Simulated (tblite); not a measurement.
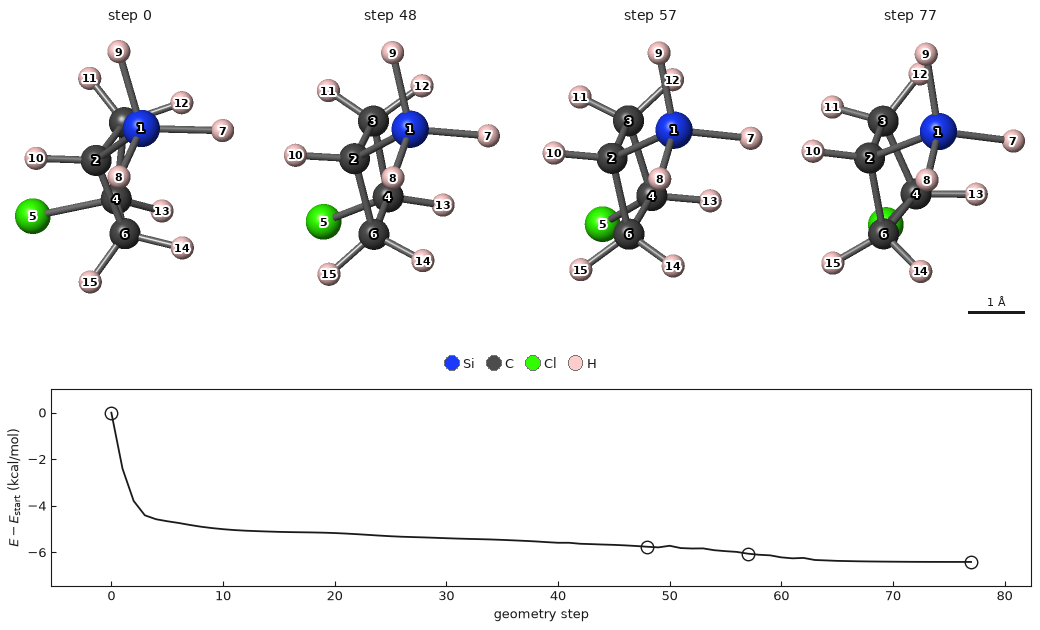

Frames of a relaxation of C$_{4}$H$_{9}$ClSi, marked on the history of the run. The picture is a ball-and-stick view, seen from a free direction.

Theory: GFN2-xTB geometry optimisation, gas phase (tblite). 

What happens along the run?

The atom that moves furthest after the best rigid fit is Cl5 (1.41 Å). Largest moves by element: Cl 1.41 Å, H 1.13 Å, C 0.44 Å, Si 0.36 Å. Among the contacts that change: C2–C3 1.568 → 1.543 Å, Si1–H9 1.487 → 1.463 Å, C3–C4 1.549 → 1.528 Å, Si1–H7 1.480 → 1.464 Å. Bond angles that change, for instance: C4–C3–H11 116.5° → 112.2°, C4–C6–H15 115.3° → 112.2°, C4–C6–H14 112.7° → 115.7°. Among other motions, torsion angles change about C2–C6 by about 40°, C2–C3 by about 40°, C3–C4 by about 40°. After 77 geometry steps the energy has fallen by 6.41 kcal/mol. From step 0 to 48: Cl5 moves most (0.63 Å), energy −5.76 kcal/mol. From step 48 to 57: Cl5 moves most (0.36 Å), energy −0.30 kcal/mol. From step 57 to 77: Cl5 moves most (0.41 Å), energy −0.36 kcal/mol.

| step | E − E(0), kcal/mol |
| --- | --- |
| 0 | 0.00 |
| 1 | -2.41 |
| 2 | -3.79 |
| 3 | -4.41 |
| 4 | -4.58 |
| 5 | -4.66 |
| 6 | -4.74 |
| 7 | -4.82 |
| 8 | -4.90 |
| 9 | -4.96 |
| 10 | -5.01 |
| 14 | -5.11 |
| 17 | -5.14 |
| 21 | -5.19 |
| 24 | -5.28 |
| 28 | -5.36 |
| 31 | -5.41 |
| 35 | -5.46 |
| 38 | -5.53 |
| 42 | -5.63 |
| 45 | -5.68 |
| 49 | -5.79 |
| 52 | -5.84 |
| 56 | -5.98 |
| 59 | -6.13 |
| 63 | -6.33 |
| 66 | -6.38 |
| 70 | -6.40 |
| 73 | -6.41 |
| 77 | -6.41 |

Time and hardware: the GFN2-xTB geometry optimisation behind this (15 atoms in its input) took 0.81 s of wall time on one thread of Arm Neoverse N1, with a peak memory of 0.18 GiB. The host was shared, so the time is rough.
